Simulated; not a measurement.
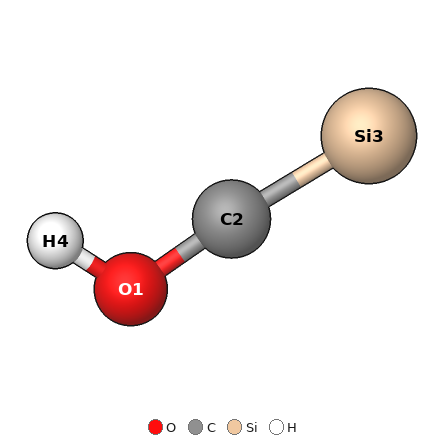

The atoms are numbered. State: neutral, doublet. The computed structure is the end point of a PBE0-D4/def2-TZVP optimisation. No frequency run is at hand to confirm it as a minimum.

**What is the geometry at O1?**

O1 has 2 neighbours (C2 at 1.29, H4 at 0.97 Å); the arrangement is bent.

**Describe the coordination of atom 2.**

C2 has 2 neighbours (O1 at 1.29, Si3 at 1.69 Å); the arrangement is linear.

Run time: the PBE0-D4/def2-TZVP run behind this (4 atoms in its input) took 15 s of wall time on 2 threads of Arm Neoverse V2. The host was shared, so the time is rough. The program was a development build.
